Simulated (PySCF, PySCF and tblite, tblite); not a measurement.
# C₆H₈O₂: conformers and averaged spectra, part 3 of 4

PySCF and tblite. Atoms count from 0. The steps go on from the part before.

### 10 Shieldings, conformer 6: PBE0/pcSseg-1 in dichloromethane

Job settings and geometry (Å):

```
{"job": {"xc": "PBE0", "basis": "pcSseg-1", "solvent": "dichloromethane", "kind": "nmr", "pop": false}, "charge": 0, "multiplicity": 1}
O      2.902812     0.365212     0.288730
C      1.697920     0.300902     0.202983
C      0.857564     1.489578    -0.030106
C     -0.455282     1.426091    -0.229517
C     -1.221122     0.130878    -0.260220
O     -1.853488     0.003578     1.001966
C     -0.277967    -1.039079    -0.558186
C      0.928239    -0.988698     0.373478
H      1.378080     2.436778    -0.023814
H     -1.044849     2.324148    -0.345153
H     -1.991520     0.190304    -1.048830
H     -2.345125    -0.824941     1.021354
H     -0.809715    -1.986309    -0.433513
H      0.050848    -0.969903    -1.596825
H      0.580979    -1.012575     1.410983
H      1.595027    -1.837020     0.215258
```

What it wrote:

```text
coarse grid: 13648 points
cycle   1  E = -383.1814183024  dE =  1.316e+00  |g| = 9.268e-01  |ddm| = 3.663e+00
cycle   2  E = -382.8738855536  dE =  3.075e-01  |g| = 1.587e+00  |ddm| = 2.286e+00
cycle   3  E = -383.3327164206  dE = -4.588e-01  |g| = 2.144e-01  |ddm| = 1.704e+00
cycle   4  E = -383.3417738538  dE = -9.057e-03  |g| = 6.755e-02  |ddm| = 2.178e-01
cycle   5  E = -383.3425263093  dE = -7.525e-04  |g| = 1.901e-02  |ddm| = 6.149e-02
cycle   6  E = -383.3425970111  dE = -7.070e-05  |g| = 4.690e-03  |ddm| = 1.851e-02
cycle   7  E = -383.3426010582  dE = -4.047e-06  |g| = 1.061e-03  |ddm| = 3.874e-03
final grid: 132640 points
cycle   8  E = -383.4120957474  dE = -2.552e-05  |g| = 1.372e-02  |ddm| = 3.786e-02
cycle   9  E = -383.4120139461  dE =  8.180e-05  |g| = 2.500e-02  |ddm| = 3.079e-02
cycle  10  E = -383.4121321562  dE = -1.182e-04  |g| = 2.175e-03  |ddm| = 2.071e-02
cycle  11  E = -383.4121330466  dE = -8.904e-07  |g| = 3.157e-04  |ddm| = 1.707e-03
cycle  12  E = -383.4121330611  dE = -1.454e-08  |g| = 1.393e-04  |ddm| = 3.606e-04
cycle  13  E = -383.4121330648  dE = -3.692e-09  |g| = 2.634e-05  |ddm| = 1.197e-04
cycle  14  E = -383.4121330650  dE = -1.374e-10  |g| = 6.542e-06  |ddm| = 2.964e-05
converged SCF energy = -383.4121330650

GIAO shielding tensors (ppm)
atom      isotropic    diamagn.    paramagn.     s11        s22        s33       span
  0 O     -295.915     398.972    -694.887   -875.997   -346.264    334.516   1210.513
  1 C      -20.931     248.303    -269.234   -102.836    -67.918    107.961    210.797
  2 C       49.578     253.950    -204.373    -49.661     58.560    139.834    189.495
  3 C       28.495     254.759    -226.264   -100.063     30.350    155.197    255.259
  4 C      119.989     243.492    -123.503     95.700    106.229    158.039     62.339
  5 O      295.112     390.353     -95.241    238.357    278.751    368.229    129.872
  6 C      150.284     248.362     -98.077    137.648    147.473    165.732     28.083
  7 C      149.819     250.534    -100.715    133.124    136.628    179.704     46.580
  8 H       25.479      29.881      -4.401     23.692     24.501     28.245      4.553
  9 H       24.122      29.485      -5.364     22.166     22.993     27.206      5.040
 10 H       26.864      29.812      -2.948     22.757     25.676     32.161      9.404
 11 H       30.464      31.369      -0.905     21.829     26.105     43.458     21.629
 12 H       29.587      30.734      -1.148     25.237     28.177     35.346     10.108
 13 H       29.484      30.882      -1.398     25.945     27.772     34.735      8.790
 14 H       28.464      29.805      -1.341     24.623     28.938     31.832      7.209
 15 H       29.451      29.855      -0.404     25.082     28.629     34.642      9.560
```

Run time: 22 s. Hardware: 1 thread of Intel Xeon at 2.60GHz, shared host; peak memory 0.96 GiB.

In short: HOMO -7.33 eV, LUMO -1.69 eV; dipole 5.24 D.

### 11 The ensemble: properties at PBE0/pcSseg-1 in dichloromethane

Job settings and geometry (Å):

```
{"job": {"study": "conf", "smiles": "O=C1C=C[C@H](O)CC1", "search": {"seed": 4402, "n_embed": 90, "ff_keep": 18, "window": 3.0, "nmax": 10, "temps": [150, 200, 250, 298.15, 400], "t_ref": 298.15, "order": 0.002}, "level": {"nmr": {"xc": "PBE0", "basis": "pcSseg-1", "solvent": "dichloromethane"}}, "kind": "conf"}, "charge": 0, "multiplicity": 1}
O     -2.731321     1.020906     0.510127
C     -1.653647     0.564641     0.202027
C     -1.410348    -0.883163     0.104030
C     -0.220931    -1.398317    -0.199354
C      0.999978    -0.560924    -0.452331
O      2.188118    -1.235424    -0.108417
C      0.854866     0.786921     0.261302
C     -0.464252     1.440200    -0.135455
H     -2.265672    -1.515528     0.295675
H     -0.073530    -2.467894    -0.269705
H      1.088416    -0.393532    -1.535897
H      2.183992    -1.415378     0.838931
H      0.872014     0.620313     1.342697
H      1.695229     1.434024     0.004969
H     -0.588782     2.410405     0.347881
H     -0.481730     1.601693    -1.217890
```

What it wrote:

```text
conformer  sym    E(xTB)   E(DFT)   G(298.15 K)  weight  dipole/D
    1     C1      0.000    0.000    0.000   0.5356    3.101
    2     C1      1.148    0.727    0.577   0.2023    4.732
    3     C1      1.377    1.071    0.800   0.1387    4.595
    4     C1      1.465    1.161    1.197   0.0710    2.656
    5     C1      2.320    1.790    1.665   0.0323    5.159
    6     C1      2.552    2.031    1.945   0.0201    5.238

mean shielding (ppm) by class
class atoms           150 K      200 K      250 K   298.15 K      400 K
  0 O  0           -283.775   -284.015   -284.407   -284.826   -285.638
  1 C  1            -19.273    -19.276    -19.299     -19.33    -19.402
  2 C  2             52.336     52.375     52.367     52.334     52.237
  3 C  3             17.642     18.078     18.554      18.99     19.754
  4 C  4            113.853    114.051    114.311     114.57    115.047
  5 O  5            278.182    279.085    279.928    280.625    281.742
  6 C  6              148.3     148.56    148.827    149.056    149.427
  7 C  7            146.001    146.248    146.502    146.725    147.094
  8 H  8             25.596     25.592     25.589     25.585     25.579
  9 H  9              24.01     24.013     24.017     24.021      24.03
 10 H  10            26.842      26.82     26.808     26.803     26.802
 11 H  11            30.151     30.138     30.129     30.124      30.12
 12 H  12            29.816     29.792     29.768     29.748     29.716
 13 H  13             29.29     29.306     29.321     29.332      29.35
 14 H  14            29.216     29.201     29.181     29.159     29.118
 15 H  15            29.118      29.13     29.143     29.155     29.177
```

Wall time 2.4 min (1 thread of Intel Xeon at 2.60GHz, shared host). This counts the runs that the step sums up.

The search (ETKDG and KDG, MMFF94s, GFN2-xTB) embedded 90 structures, kept 6 distinct ones after the force field and 6 after xTB; 6 were carried on (window 3.0 kcal/mol at the search's own energies). Energies: PBE0/pcSseg-1 in dichloromethane with D3(BJ).

Conformer by conformer (298 K):

```tsv
no.	group	mirror pair	ΔE xTB	ΔE DFT	ΔG	weight (%)	μ (D)	C6–C4–O5–H11 (°)	A, B, C (GHz)
1	C1	no	0.00	0.00	0.00	53.6	3.10	61	4.74, 1.49, 1.19
2	C1	no	1.15	0.73	0.58	20.2	4.73	-55	4.76, 1.49, 1.19
3	C1	no	1.38	1.07	0.80	13.9	4.59	175	4.75, 1.49, 1.19
4	C1	no	1.47	1.16	1.20	7.1	2.66	64	3.99, 1.66, 1.36
5	C1	no	2.32	1.79	1.67	3.2	5.16	174	3.99, 1.68, 1.38
6	C1	no	2.55	2.03	1.95	2.0	5.24	-58	4.02, 1.67, 1.37
```

Energies in kcal/mol. ΔG holds xTB vibrations and rotation, symmetry numbers and mirror pairs.

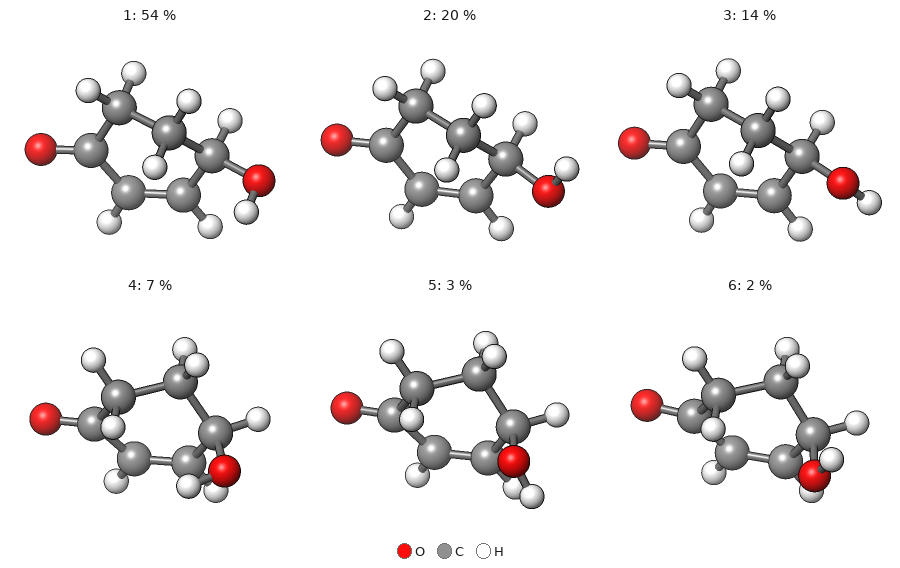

The conformers with their weights.

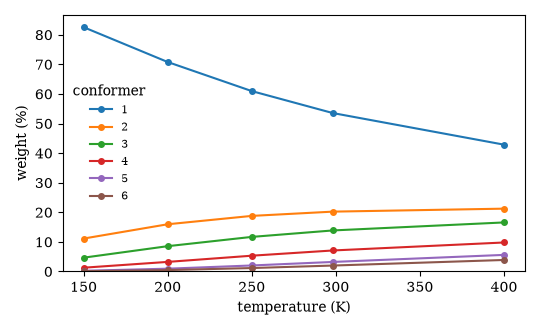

Weights against temperature.

Other ways of weighting, at the same temperature:

```tsv
scheme	1	2	3	4	5	6	mean μ (D)
DFT free energy	54	20	14	7	3	2	3.72
DFT energy, symmetry counted	60	17	10	8	3	2	3.60
DFT energy alone	60	17	10	8	3	2	3.60
xTB energy, symmetry counted	74	11	7	6	1	1	3.40
xTB free energy	69	13	11	5	2	1	3.50
lowest conformer only	100	0	0	0	0	0	3.10
equal weights	17	17	17	17	17	17	4.25
conformers found from three starts alone	61	23	16	0	0	0	3.71
```

Shifts against references run at the same level (17O H2O 343.2, 1H TMS 31.69, 13C TMS 187.7 ppm of shielding), by class of atoms, at 298 K:

```tsv
atoms	environment	no. 1	no. 2	no. 3	average
C1	ketone carbonyl carbon	207.0	206.7	206.9	207.1
C3	β carbon of a C=C–C=O unit	170.5	168.4	169.9	168.7
C2	α carbon of a C=C–C=O unit	135.5	134.4	134.7	135.4
C4	allylic sp3 CH bonded to O	73.9	74.4	73.8	73.2
C7	sp3 CH2 α to a carbonyl	42.0	41.0	40.9	41.0
C6	sp3 CH2 in a ring	39.7	39.6	36.5	38.7
H9	hydrogen on a β carbon of a C=C–C=O unit	7.68	7.76	7.58	7.67
H8	hydrogen on an α carbon of a C=C–C=O unit	6.09	6.13	6.08	6.11
H10	hydrogen on an allylic sp3 CH bonded to O	4.80	5.16	5.12	4.89
H15	hydrogen on an sp3 CH2 α to a carbonyl	2.59	2.52	2.55	2.54
H14	hydrogen on an sp3 CH2 α to a carbonyl	2.47	2.45	2.50	2.54
H13	hydrogen on an sp3 CH2 in a ring	2.43	2.26	2.37	2.36
H12	hydrogen on an sp3 CH2 in a ring	1.85	2.00	1.98	1.95
H11	hydrogen on an alcohol oxygen	1.52	1.67	1.62	1.57
O0	ketone oxygen	627.1	625.0	625.8	628.1
O5	alcohol oxygen	66.2	61.7	56.1	62.6
```

Effective distances for nuclear Overhauser effects, ⟨r⁻⁶⟩^(−1/6) as a mean over all pairs of two classes, so longer than the nearest pair where a class holds remote atoms (Å): H12···H13 1.77; H14···H15 1.77; H8···H9 2.45; H10···H13 2.46; H13···H15 2.50; H12···H14 2.51; H13···H14 2.55; H10···H11 2.56.

### 12 Shieldings, conformer 1: wB97X/cc-pVDZ

Job settings and geometry (Å):

```
{"job": {"xc": "wB97X", "basis": "cc-pVDZ", "kind": "nmr", "pop": false}, "charge": 0, "multiplicity": 1}
O     -2.732541     1.019758     0.476433
C     -1.655202     0.559084     0.189809
C     -1.416112    -0.894661     0.095763
C     -0.221758    -1.411944    -0.193754
C      0.995344    -0.564183    -0.460023
O      2.178455    -1.231291    -0.088899
C      0.865054     0.791010     0.250376
C     -0.463565     1.447630    -0.122094
H     -2.279221    -1.523529     0.285906
H     -0.065196    -2.484780    -0.251196
H      1.074392    -0.400581    -1.547533
H      2.181404    -1.413057     0.859811
H      0.913112     0.633038     1.332567
H      1.701506     1.433526    -0.034306
H     -0.592153     2.401179     0.394395
H     -0.491117     1.647744    -1.198666
```

What it wrote:

```text
coarse grid: 13648 points
cycle   1  E = -383.5728484586  dE =  1.775e+00  |g| = 1.021e+00  |ddm| = 7.308e+00
cycle   2  E = -383.4286828670  dE =  1.442e-01  |g| = 1.408e+00  |ddm| = 3.223e+00
cycle   3  E = -383.7900366666  dE = -3.614e-01  |g| = 1.113e-01  |ddm| = 1.838e+00
cycle   4  E = -383.7923271043  dE = -2.290e-03  |g| = 6.459e-02  |ddm| = 2.187e-01
cycle   5  E = -383.7931633421  dE = -8.362e-04  |g| = 1.298e-02  |ddm| = 1.008e-01
cycle   6  E = -383.7932227331  dE = -5.939e-05  |g| = 4.753e-03  |ddm| = 3.154e-02
cycle   7  E = -383.7932328291  dE = -1.010e-05  |g| = 1.566e-03  |ddm| = 1.402e-02
cycle   8  E = -383.7932343372  dE = -1.508e-06  |g| = 4.052e-04  |ddm| = 6.557e-03
final grid: 132640 points
cycle   9  E = -383.8090167711  dE = -8.673e-05  |g| = 5.594e-03  |ddm| = 7.898e-02
cycle  10  E = -383.8090191236  dE = -2.352e-06  |g| = 5.353e-03  |ddm| = 1.838e-02
cycle  11  E = -383.8090240382  dE = -4.915e-06  |g| = 1.027e-03  |ddm| = 7.394e-03
cycle  12  E = -383.8090242389  dE = -2.006e-07  |g| = 4.152e-04  |ddm| = 2.376e-03
cycle  13  E = -383.8090242866  dE = -4.767e-08  |g| = 8.640e-05  |ddm| = 9.251e-04
cycle  14  E = -383.8090242884  dE = -1.836e-09  |g| = 3.196e-05  |ddm| = 1.857e-04
cycle  15  E = -383.8090242888  dE = -4.583e-10  |g| = 8.236e-06  |ddm| = 1.235e-04
converged SCF energy = -383.8090242888

GIAO shielding tensors (ppm)
atom      isotropic    diamagn.    paramagn.     s11        s22        s33       span
  0 O     -277.207     398.309    -675.515   -866.238   -325.771    360.389   1226.627
  1 C        7.158     250.224    -243.066    -73.432    -28.290    123.196    196.628
  2 C       71.276     255.130    -183.853    -23.055     81.464    155.420    178.475
  3 C       44.805     256.450    -211.645    -72.587     54.473    152.527    225.114
  4 C      132.379     248.332    -115.953    110.345    122.780    164.011     53.666
  5 O      287.720     386.525     -98.804    264.673    290.196    308.291     43.618
  6 C      163.195     248.353     -85.158    145.356    160.701    183.529     38.173
  7 C      162.972     251.478     -88.507    150.021    155.522    183.373     33.352
  8 H       25.899      30.596      -4.698     24.366     24.414     28.915      4.549
  9 H       24.614      31.139      -6.525     20.948     24.717     28.177      7.229
 10 H       27.289      31.488      -4.199     24.041     27.285     30.540      6.499
 11 H       31.789      33.598      -1.809     24.866     28.833     41.667     16.801
 12 H       30.326      33.457      -3.131     27.095     30.008     33.875      6.780
 13 H       29.457      30.509      -1.052     25.314     28.527     34.528      9.214
 14 H       29.460      30.166      -0.706     25.337     28.510     34.532      9.194
 15 H       29.646      31.537      -1.892     26.476     28.459     34.002      7.526
```

Run time: 23 s. Hardware: 1 thread of Intel Xeon at 2.60GHz, shared host; peak memory 0.88 GiB.

This run: HOMO -9.43 eV, LUMO 0.76 eV; dipole 2.22 D.

### 13 Single-point energy, conformer 1: OLYP/cc-pVDZ

Changed since step 12:

```diff
@@ -1,2 +1,2 @@
-{"job": {"xc": "wB97X", "basis": "cc-pVDZ", "kind": "nmr", "pop": false}, "charge": 0, "multiplicity": 1}
+{"job": {"xc": "OLYP", "basis": "cc-pVDZ", "kind": "sp"}, "charge": 0, "multiplicity": 1}
 O     -2.732541     1.019758     0.476433
```

What it wrote:

```text
coarse grid: 13648 points
cycle   1  E = -383.5219841064  dE =  1.142e+00  |g| = 1.067e+00  |ddm| = 8.042e+00
cycle   2  E = -380.8356831051  dE =  2.686e+00  |g| = 2.998e+00  |ddm| = 5.577e+00
cycle   3  E = -383.4024692561  dE = -2.567e+00  |g| = 1.120e+00  |ddm| = 4.730e+00
cycle   4  E = -383.7487639101  dE = -3.463e-01  |g| = 1.851e-01  |ddm| = 1.623e+00
cycle   5  E = -383.7326900109  dE =  1.607e-02  |g| = 2.990e-01  |ddm| = 6.543e-01
cycle   6  E = -383.7574324552  dE = -2.474e-02  |g| = 4.643e-02  |ddm| = 4.694e-01
cycle   7  E = -383.7579105562  dE = -4.781e-04  |g| = 1.921e-02  |ddm| = 9.523e-02
cycle   8  E = -383.7580041896  dE = -9.363e-05  |g| = 3.388e-03  |ddm| = 3.561e-02
cycle   9  E = -383.7580065430  dE = -2.353e-06  |g| = 1.235e-03  |ddm| = 6.802e-03
final grid: 132640 points
cycle  10  E = -383.7703241071  dE =  3.232e-05  |g| = 2.734e-02  |ddm| = 1.179e-01
cycle  11  E = -383.7692189906  dE =  1.105e-03  |g| = 7.705e-02  |ddm| = 1.285e-01
cycle  12  E = -383.7704650418  dE = -1.246e-03  |g| = 8.710e-03  |ddm| = 9.901e-02
cycle  13  E = -383.7704820620  dE = -1.702e-05  |g| = 1.222e-03  |ddm| = 1.342e-02
cycle  14  E = -383.7704823173  dE = -2.553e-07  |g| = 5.981e-04  |ddm| = 2.570e-03
cycle  15  E = -383.7704824117  dE = -9.435e-08  |g| = 1.812e-04  |ddm| = 1.044e-03
cycle  16  E = -383.7704824198  dE = -8.181e-09  |g| = 3.879e-05  |ddm| = 2.994e-04
cycle  17  E = -383.7704824202  dE = -3.286e-10  |g| = 9.421e-06  |ddm| = 6.966e-05
converged SCF energy = -383.7704824202
```

Run time: 23 s. Hardware: 1 thread of Intel Xeon at 2.60GHz, shared host; peak memory 0.6 GiB.

This run: HOMO -5.16 eV, LUMO -2.18 eV; dipole 2.20 D.

### 14 Shieldings, conformer 2: wB97X/cc-pVDZ

Job settings and geometry (Å):

```
{"job": {"xc": "wB97X", "basis": "cc-pVDZ", "kind": "nmr", "pop": false}, "charge": 0, "multiplicity": 1}
O      2.842705     0.910601     0.239096
C      1.679425     0.620545     0.102936
C      0.598797     1.621266     0.180696
C     -0.685694     1.310898     0.005265
C     -1.145626    -0.084283    -0.307802
O     -2.451001    -0.241764     0.205769
C     -0.171393    -1.105618     0.296988
C      1.247598    -0.808328    -0.185756
H      0.914736     2.635086     0.400491
H     -1.472051     2.054283     0.084530
H     -1.157881    -0.204555    -1.410574
H     -2.796717    -1.115993    -0.013555
H     -0.222878    -1.036720     1.387254
H     -0.466394    -2.117358     0.006431
H      1.971097    -1.488692     0.268568
H      1.307677    -0.940424    -1.271749
```

What it wrote:

```text
coarse grid: 13648 points
cycle   1  E = -383.5724642939  dE =  1.774e+00  |g| = 1.020e+00  |ddm| = 7.305e+00
cycle   2  E = -383.4351671025  dE =  1.373e-01  |g| = 1.395e+00  |ddm| = 3.258e+00
cycle   3  E = -383.7894139175  dE = -3.542e-01  |g| = 1.156e-01  |ddm| = 1.840e+00
cycle   4  E = -383.7918709901  dE = -2.457e-03  |g| = 6.507e-02  |ddm| = 2.269e-01
cycle   5  E = -383.7927294784  dE = -8.585e-04  |g| = 1.275e-02  |ddm| = 1.026e-01
cycle   6  E = -383.7927879486  dE = -5.847e-05  |g| = 4.801e-03  |ddm| = 3.117e-02
cycle   7  E = -383.7927983127  dE = -1.036e-05  |g| = 1.501e-03  |ddm| = 1.452e-02
cycle   8  E = -383.7927998453  dE = -1.533e-06  |g| = 3.699e-04  |ddm| = 6.568e-03
final grid: 132640 points
cycle   9  E = -383.8079574317  dE = -8.905e-05  |g| = 5.833e-03  |ddm| = 8.174e-02
cycle  10  E = -383.8079595473  dE = -2.116e-06  |g| = 5.694e-03  |ddm| = 1.925e-02
cycle  11  E = -383.8079651273  dE = -5.580e-06  |g| = 1.048e-03  |ddm| = 7.837e-03
cycle  12  E = -383.8079653363  dE = -2.090e-07  |g| = 4.232e-04  |ddm| = 2.389e-03
cycle  13  E = -383.8079653861  dE = -4.977e-08  |g| = 8.881e-05  |ddm| = 9.544e-04
cycle  14  E = -383.8079653882  dE = -2.067e-09  |g| = 3.453e-05  |ddm| = 2.041e-04
cycle  15  E = -383.8079653887  dE = -5.674e-10  |g| = 8.416e-06  |ddm| = 1.324e-04
converged SCF energy = -383.8079653887

GIAO shielding tensors (ppm)
atom      isotropic    diamagn.    paramagn.     s11        s22        s33       span
  0 O     -273.335     398.077    -671.413   -858.494   -324.367    362.855   1221.349
  1 C        7.629     250.003    -242.374    -72.231    -27.543    122.661    194.892
  2 C       72.510     254.334    -181.824    -20.706     81.855    156.382    177.088
  3 C       46.717     255.198    -208.481    -70.277     52.160    158.267    228.544
  4 C      131.580     248.389    -116.809    108.986    122.542    163.212     54.227
  5 O      292.052     382.867     -90.815    250.848    296.043    329.265     78.417
  6 C      163.148     248.682     -85.534    144.912    161.110    183.422     38.510
  7 C      163.813     251.442     -87.628    151.056    156.084    184.301     33.245
  8 H       25.849      30.151      -4.302     24.277     24.475     28.795      4.518
  9 H       24.467      30.319      -5.851     20.974     24.194     28.234      7.260
 10 H       27.090      32.382      -5.292     23.229     27.474     30.567      7.338
 11 H       31.521      31.259       0.262     23.235     28.617     42.710     19.475
 12 H       29.850      32.621      -2.771     26.834     29.120     33.597      6.763
 13 H       29.960      31.590      -1.630     25.695     29.305     34.880      9.185
 14 H       29.481      30.175      -0.694     25.333     28.583     34.529      9.196
 15 H       29.749      31.781      -2.032     26.485     28.658     34.104      7.620
```

Run time: 23 s. Hardware: 1 thread of Intel Xeon at 2.60GHz, shared host; peak memory 0.88 GiB.

This run: HOMO -9.38 eV, LUMO 0.87 eV; dipole 3.51 D.

### 15 Single-point energy, conformer 2: OLYP/cc-pVDZ

Changed since step 14:

```diff
@@ -1,2 +1,2 @@
-{"job": {"xc": "wB97X", "basis": "cc-pVDZ", "kind": "nmr", "pop": false}, "charge": 0, "multiplicity": 1}
+{"job": {"xc": "OLYP", "basis": "cc-pVDZ", "kind": "sp"}, "charge": 0, "multiplicity": 1}
 O      2.842705     0.910601     0.239096
```

What it wrote:

```text
coarse grid: 13648 points
cycle   1  E = -383.5196953420  dE =  1.142e+00  |g| = 1.070e+00  |ddm| = 8.034e+00
cycle   2  E = -380.7998069432  dE =  2.720e+00  |g| = 2.966e+00  |ddm| = 6.102e+00
cycle   3  E = -383.3793377368  dE = -2.580e+00  |g| = 1.158e+00  |ddm| = 5.279e+00
cycle   4  E = -383.7441606816  dE = -3.648e-01  |g| = 2.210e-01  |ddm| = 1.608e+00
cycle   5  E = -383.7303946416  dE =  1.377e-02  |g| = 3.077e-01  |ddm| = 6.573e-01
cycle   6  E = -383.7563018762  dE = -2.591e-02  |g| = 4.799e-02  |ddm| = 4.844e-01
cycle   7  E = -383.7568020873  dE = -5.002e-04  |g| = 2.411e-02  |ddm| = 1.080e-01
cycle   8  E = -383.7569491599  dE = -1.471e-04  |g| = 3.934e-03  |ddm| = 4.252e-02
cycle   9  E = -383.7569525954  dE = -3.435e-06  |g| = 1.080e-03  |ddm| = 8.111e-03
final grid: 132640 points
cycle  10  E = -383.7690887931  dE =  1.957e-05  |g| = 2.648e-02  |ddm| = 1.181e-01
cycle  11  E = -383.7680690345  dE =  1.020e-03  |g| = 7.394e-02  |ddm| = 1.252e-01
cycle  12  E = -383.7692208208  dE = -1.152e-03  |g| = 8.982e-03  |ddm| = 9.601e-02
cycle  13  E = -383.7692389368  dE = -1.812e-05  |g| = 1.316e-03  |ddm| = 1.401e-02
cycle  14  E = -383.7692392382  dE = -3.014e-07  |g| = 6.479e-04  |ddm| = 2.809e-03
cycle  15  E = -383.7692393502  dE = -1.119e-07  |g| = 1.826e-04  |ddm| = 1.099e-03
cycle  16  E = -383.7692393584  dE = -8.186e-09  |g| = 4.024e-05  |ddm| = 3.086e-04
cycle  17  E = -383.7692393587  dE = -3.698e-10  |g| = 8.923e-06  |ddm| = 7.190e-05
converged SCF energy = -383.7692393587
```

Run time: 23 s. Hardware: 1 thread of Intel Xeon at 2.60GHz, shared host; peak memory 0.6 GiB.

Key values: HOMO -5.12 eV, LUMO -2.11 eV; dipole 3.35 D.

(Part 3 of 4 ends here.)
